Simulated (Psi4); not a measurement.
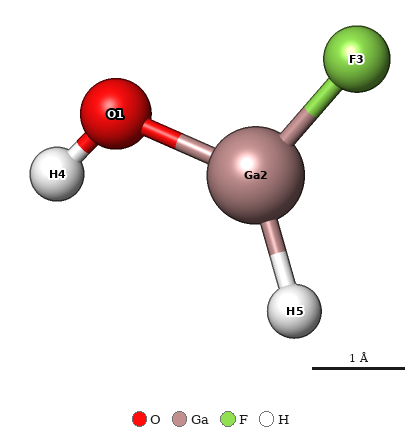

Fig. 1: The structure as given in the input (ball-and-stick view, seen at a tilt; atoms are numbered from 1 in the order of the input). Sticks mark near contacts. Bond lengths as drawn: F–Ga 1.75 Å, Ga–H 1.54 Å, Ga–O 1.77 Å and H–O 0.96 Å.

# GaH$_{2}$OF (charge +1): single-point calculation (part 1 of 2)

GaH$_{2}$OF, charge +1, multiplicity 2, computed with CCSD(T)/cc-pVDZ, UHF (Psi4 1.11).

The geometry is that of the parent species in another charge or spin state. The geometry comes from this level: PBE0-D4/def2-TZVP.

What the program printed
```
=> Loading Basis Set <=

    Name: CC-PVDZ
    Role: ORBITAL
    Keyword: BASIS

         ---------------------------------------------------------
                                   SCF
                              UHF Reference
                        1 Threads,   2098 MiB Core
         ---------------------------------------------------------

  ==> Geometry <==

    Molecular point group: c1
    Full point group: C1

    Geometry (in Angstrom), charge = 1, multiplicity = 2:

       Center              X                  Y                   Z               Mass
    ------------   -----------------  -----------------  -----------------  -----------------
         O           -1.130400000000    -0.588700000000    -0.283800000000    15.994914619570
         GA           0.383700000000     0.280500000000     0.015600000000    68.925573500000
         F            0.438300000000     1.777800000000    -0.881200000000    18.998403162730
         H           -1.210600000000    -1.420700000000     0.187200000000     1.007825032230
         H            1.569000000000    -0.122600000000     0.920900000000     1.007825032230

  Running in c1 symmetry.

  Rotational constants: A =      0.61800  B =      0.16699  C =      0.13152 [cm^-1]
  Rotational constants: A =  18527.22606  B =   5006.21503  C =   3942.79600 [MHz]
  Nuclear repulsion =  198.339104248547613

  Charge       = 1
  Multiplicity = 2
  Electrons    = 49
  Nalpha       = 25
  Nbeta        = 24

  ==> Algorithm <==

  SCF Algorithm Type is PK.
  DIIS enabled.
  MOM disabled.
  Fractional occupation disabled.
  Guess Type is SAD.
  Energy threshold   = 1.00e-09
  Density threshold  = 1.00e-08
  Integral threshold = 1.00e-12

  ==> Primary Basis <==

  Basis Set: CC-PVDZ
    Blend: CC-PVDZ
    Number of shells: 29
    Number of basis functions: 65
    Number of Cartesian functions: 69
    Spherical Harmonics?: true
    Max angular momentum: 2

  ==> Integral Setup <==

  Using in-core PK algorithm.
   Calculation information:
      Number of atoms:                   5
      Number of AO shells:              29
      Number of primitives:            144
      Number of atomic orbitals:        69
      Number of basis functions:        65

      Integral cutoff                 1.00e-12
      Number of threads:                 1

  Performing in-core PK
  Using 4603170 doubles for integral storage.
  We computed 92425 shell quartets total.
  Whereas there are 94830 unique shell quartets.

  ==> DiskJK: Disk-Based J/K Matrices <==

    J tasked:                  Yes
    K tasked:                  Yes
    wK tasked:                  No
    Memory [MiB]:             1573
    Schwarz Cutoff:          1E-12

  Minimum eigenvalue in the overlap matrix is 2.8378997571E-02.
  Reciprocal condition number of the overlap matrix is 7.5694540125E-03.
    Using symmetric orthogonalization.

  ==> Pre-Iterations <==

  SCF Guess: Superposition of Atomic Densities via on-the-fly atomic UHF (no occupation information).

   -------------------------
    Irrep   Nso     Nmo
   -------------------------
     A         65      65
   -------------------------
    Total      65      65
   -------------------------

  ==> Iterations <==

                        Total Energy        Delta E     RMS |[F,P]|

   @UHF iter SAD: -2093.63200506356316   -2.09363e+03   0.00000e+00
   @UHF iter   1: -2097.83513064820090   -4.20313e+00   1.59210e-02 ADIIS/DIIS
   @UHF iter   2: -2098.32379390368442   -4.88663e-01   4.97996e-03 ADIIS/DIIS
   @UHF iter   3: -2098.36353782488095   -3.97439e-02   9.97613e-04 ADIIS/DIIS
   @UHF iter   4: -2098.36651480602632   -2.97698e-03   3.37440e-04 ADIIS/DIIS
   @UHF iter   5: -2098.36703726240830   -5.22456e-04   1.31762e-04 ADIIS/DIIS
   @UHF iter   6: -2098.36711755519173   -8.02928e-05   7.17270e-05 DIIS
   @UHF iter   7: -2098.36714458790129   -2.70327e-05   2.69904e-05 DIIS
   @UHF iter   8: -2098.36715016018616   -5.57228e-06   8.66230e-06 DIIS
   @UHF iter   9: -2098.36715076512883   -6.04943e-07   3.22711e-06 DIIS
   @UHF iter  10: -2098.36715086421782   -9.90890e-08   1.36201e-06 DIIS
   @UHF iter  11: -2098.36715088687242   -2.26546e-08   4.62347e-07 DIIS
   @UHF iter  12: -2098.36715088966821   -2.79579e-09   2.10860e-07 DIIS
   @UHF iter  13: -2098.36715089034215   -6.73936e-10   1.18165e-07 DIIS
   @UHF iter  14: -2098.36715089058998   -2.47837e-10   9.34002e-08 DIIS
   @UHF iter  15: -2098.36715089079644   -2.06455e-10   8.19288e-08 DIIS
   @UHF iter  16: -2098.36715089102790   -2.31466e-10   7.36046e-08 DIIS
   @UHF iter  17: -2098.36715089131121   -2.83308e-10   6.35177e-08 DIIS
   @UHF iter  18: -2098.36715089175323   -4.42014e-10   4.17475e-08 DIIS
   @UHF iter  19: -2098.36715089198560   -2.32376e-10   1.57515e-08 DIIS
   @UHF iter  20: -2098.36715089200061   -1.50067e-11   7.11470e-09 DIIS
  Energy and wave function converged.

  ==> Post-Iterations <==

   @Spin Contamination Metric:   5.685181373E-03
   @S^2 Expected:                7.500000000E-01
   @S^2 Observed:                7.556851814E-01
   @S   Expected:                5.000000000E-01
   @S   Observed:                5.000000000E-01

    Orbital Energies [Eh]
    ---------------------

    Alpha Occupied:

       1A   -379.177075     2A    -48.522044     3A    -42.852866
       4A    -42.849911     5A    -42.848779     6A    -26.448091
       7A    -21.047939     8A     -6.730982     9A     -4.825880
      10A     -4.823668    11A     -4.818235    12A     -1.825073
      13A     -1.724867    14A     -1.531160    15A     -1.529852
      16A     -1.523687    17A     -1.523311    18A     -1.513574
      19A     -1.116385    20A     -1.063956    21A     -1.000113
      22A     -0.838657    23A     -0.792970    24A     -0.790155
      25A     -0.722115

    Alpha Virtual:

      26A     -0.156834    27A     -0.148863    28A     -0.068989
      29A     -0.018200    30A      0.028114    31A      0.097049
      32A      0.138766    33A      0.209290    34A      0.224436
      35A      0.242186    36A      0.291889    37A      0.349782
      38A      0.386272    39A      0.498159    40A      0.554424
      41A      0.770455    42A      0.843869    43A      0.967415
      44A      1.063228    45A      1.203438    46A      1.297471
      47A      1.414469    48A      1.451682    49A      1.471248
      50A      1.489411    51A      1.600758    52A      1.788954
      53A      1.873695    54A      2.057412    55A      2.399027
      56A      2.501736    57A      2.653622    58A      2.803198
      59A      2.889352    60A      3.628907    61A      3.840794
      62A      3.847771    63A      3.854296    64A      3.901217
      65A      3.944277

    Beta Occupied:

       1A   -379.177116     2A    -48.521895     3A    -42.852597
       4A    -42.849798     5A    -42.848793     6A    -26.447992
       7A    -21.005985     8A     -6.730745     9A     -4.825126
      10A     -4.823672    11A     -4.818119    12A     -1.724726
      13A     -1.675217    14A     -1.527901    15A     -1.525193
      16A     -1.522941    17A     -1.521545    18A     -1.511215
      19A     -1.076252    20A     -0.954026    21A     -0.835708
      22A     -0.793475    23A     -0.788289    24A     -0.722129

    Beta Virtual:

      25A     -0.306414    26A     -0.138169    27A     -0.117935
      28A     -0.065725    29A     -0.013482    30A      0.029422
      31A      0.099371    32A      0.141410    33A      0.211988
      34A      0.227314    35A      0.255049    36A      0.308614
      37A      0.350762    38A      0.388009    39A      0.502456
      40A      0.567638    41A      0.775795    42A      0.987002
      43A      1.015068    44A      1.077519    45A      1.234671
      46A      1.300186    47A      1.414869    48A      1.455441
      49A      1.472053    50A      1.495720    51A      1.602702
      52A      1.820921    53A      1.881875    54A      2.080946
      55A      2.399745    56A      2.620241    57A      2.755596
      58A      2.904744    59A      2.909128    60A      3.664325
      61A      3.841169    62A      3.848320    63A      3.854684
      64A      3.901507    65A      3.944221

    Final Occupation by Irrep:
              A
    DOCC [    24 ]
    SOCC [     1 ]
    NA   [    25 ]
    NB   [    24 ]

  @UHF Final Energy: -2098.36715089200061

   => Energetics <=

    Nuclear Repulsion Energy =            198.3391042485476135
    One-Electron Energy =               -3309.8907101286140460
    Two-Electron Energy =                1013.1844549880654540
    Total Energy =                      -2098.3671508920006090

  UHF NO Occupations:
  HONO-2 :   23  A 1.9993520
  HONO-1 :   24  A 1.9982263
  HONO-0 :   25  A 1.0000000
  LUNO+0 :   26  A 0.0017737
  LUNO+1 :   27  A 0.0006480
  LUNO+2 :   28  A 0.0003646
  LUNO+3 :   29  A 0.0000311

Computation Completed

Properties will be evaluated at   0.000000,   0.000000,   0.000000 [a0]

Properties computed using the SCF density matrix

 Multipole Moments:

 ------------------------------------------------------------------------------------
     Multipole            Electronic (a.u.)      Nuclear  (a.u.)        Total (a.u.)
 ------------------------------------------------------------------------------------

 L = 1.  Multiply by 2.5417464519 to convert [e a0] to [Debye]
 Dipole X            :        -14.2832133           13.5202345           -0.7629788
 Dipole Y            :        -36.7469446           34.8518410           -1.8951036
 Dipole Z            :         16.9776094          -16.2695971            0.7080123
 Magnitude           :                                                    2.1621368

 ------------------------------------------------------------------------------------

	total time  =         12 seconds =       0.20 minutes
 MINTS: Wrapper to libmints.

   Calculation information:
      Number of threads:                 1
      Number of atoms:                   5
      Number of AO shells:              29
      Number of SO shells:              29
      Number of primitives:            144
      Number of atomic orbitals:        69
      Number of basis functions:        65

      Number of irreps:                  1
      Integral cutoff                 1.00e-12
      Number of functions per irrep: [  65 ]

 OEINTS: Overlap, kinetic, potential, dipole, and quadrupole integrals
         stored in file 35.

      Computing two-electron integrals...done
      Computed 2150932 non-zero two-electron integrals.
        Stored in file 33.

	Wfn Parameters:
	--------------------
	Wavefunction         = CCSD_T
	Number of irreps     = 1
	Number of MOs        = 65
	Number of active MOs = 54
	AO-Basis             = NONE
	Semicanonical        = false
	Reference            = UHF
	Print Level          = 1

	IRREP	# MOs	# FZDC	# DOCC	# SOCC	# VIRT	# FZVR
	-----	-----	------	------	------	------	------
	 A	   65	    11	    13	    1	    40	    0
	Transforming integrals...
	IWL integrals will be deleted.
	(OO|OO)...
	Presorting SO-basis two-electron integrals.
	Sorting File: SO Ints (nn|nn) nbuckets = 1
	Constructing frozen core operators
	Starting AA/AB first half-transformation.
	Sorting AA/AB half-transformed integrals.
	Starting BB first half-transformation.
	Sorting BB half-transformed integrals.
	First half integral transformation complete.
	Starting AA second half-transformation.
	Starting AB second half-transformation.
	Starting BB second half-transformation.
	Two-electron integral transformation complete.
	(OO|OV)...
	Starting AA second half-transformation.
	Starting AB second half-transformation.
	Starting BB second half-transformation.
	Two-electron integral transformation complete.
	(OO|VV)...
	Starting AA second half-transformation.
	Starting AB second half-transformation.
	Starting BB second half-transformation.
	Two-electron integral transformation complete.
	(OV|OO)...
	Starting AA/AB first half-transformation.
	Sorting AA/AB half-transformed integrals.
	Starting BB first half-transformation.
	Sorting BB half-transformed integrals.
	First half integral transformation complete.
	Starting AA second half-transformation.
	Starting AB second half-transformation.
	Starting BB second half-transformation.
	Two-electron integral transformation complete.
	(OV|OV)...
	Starting AA second half-transformation.
	Starting AB second half-transformation.
	Starting BB second half-transformation.
	Two-electron integral transformation complete.
	(OV|VV)...
	Starting AA second half-transformation.
	Starting AB second half-transformation.
	Starting BB second half-transformation.
	Two-electron integral transformation complete.
	(VV|OO)...
	Starting AA/AB first half-transformation.
	Sorting AA/AB half-transformed integrals.
	Starting BB first half-transformation.
	Sorting BB half-transformed integrals.
	First half integral transformation complete.
	Starting AA second half-transformation.
	Starting AB second half-transformation.
	Starting BB second half-transformation.
	Two-electron integral transformation complete.
	(VV|OV)...
	Starting AA second half-transformation.
	Starting AB second half-transformation.
	Starting BB second half-transformation.
	Two-electron integral transformation complete.
	(VV|VV)...
	Starting AA second half-transformation.
	Starting AB second half-transformation.
	Starting BB second half-transformation.
	Two-electron integral transformation complete.
	Frozen core energy     =  -2104.96800032626425

	Size of irrep 0 of <AB|CD> integrals:      0.608 (MW) /      4.867 (MB)
	Total:                                     0.608 (MW) /      4.867 (MB)

	Size of irrep 0 of <ab|cd> integrals:      0.672 (MW) /      5.379 (MB)
	Total:                                     0.672 (MW) /      5.379 (MB)

	Size of irrep 0 of <Ab|Cd> integrals:      2.690 (MW) /     21.517 (MB)
	Total:                                     2.690 (MW) /     21.517 (MB)
```

The Psi4 run behind this (5 atoms in its input) needed 74 s of wall time on one thread of Intel Xeon Platinum 8259CL (Skylake/Cascade Lake). The host was shared, so the time is rough.
